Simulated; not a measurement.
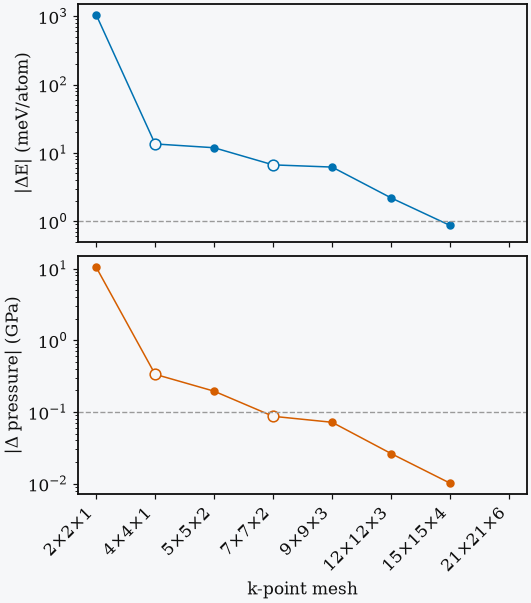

Convergence test: the k-point mesh is varied and all else is held.
The run: C (P6_3/mmc, 4 atoms in the cell), by DFT, PBE, plane waves (420 eV) with PAW, scalar-relativistic; Fermi–Dirac smearing of 0.05 eV.
ΔE is the free energy less its value at the densest setting, 21×21×6.
Dashed lines or grey bands mark the tolerance: 1 meV/atom and 0.1 GPa.
On logarithmic panels, open markers lie below the reference value and filled ones above.

Q: From which setting is the free energy converged to 1 meV/atom?

A: The free energy is within 1 meV/atom of the densest setting's value from 15×15×4 on. It is off by 1100 meV/atom at 2×2×1, 6.7 meV/atom at 7×7×2 and 2.2 meV/atom at 12×12×3 (on both sides of it).

Q: How does the pressure behave (tolerance 0.1 GPa)?

A: The pressure is within 0.1 GPa of the densest setting's value from 7×7×2 on. It is off by 10 GPa at 2×2×1, 0.34 GPa at 4×4×1 and 0.19 GPa at 5×5×2 (on both sides of it).

Time and hardware: 8 timed runs behind this (inputs of 4 atoms) took 0.37 to 8.9 s of wall time each (median 1.1 s), on one thread of Intel Xeon Platinum 8259CL (Skylake/Cascade Lake). The hosts were shared, so the times are rough. The program was a development build.
